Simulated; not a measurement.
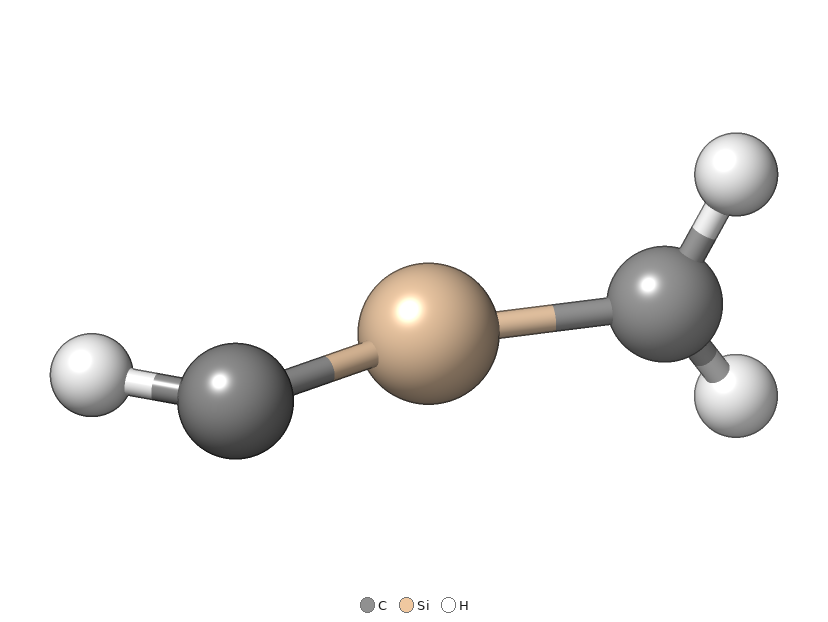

The species has charge −1 and is a spin singlet. Computed geometry: PBE0-D4/def2-TZVPD optimisation. No frequency run is at hand to confirm it as a minimum. Method: RKS PBE0-D4/def2-TZVPPD.

### What is the HOMO energy (Kohn–Sham orbital)?

−0.31 eV.

The PBE0-D4/def2-TZVPPD run behind this (6 atoms in its input) took 2.4 s of wall time on 2 threads of Arm Neoverse V1. The host was shared, so the time is rough. The program was a development build.
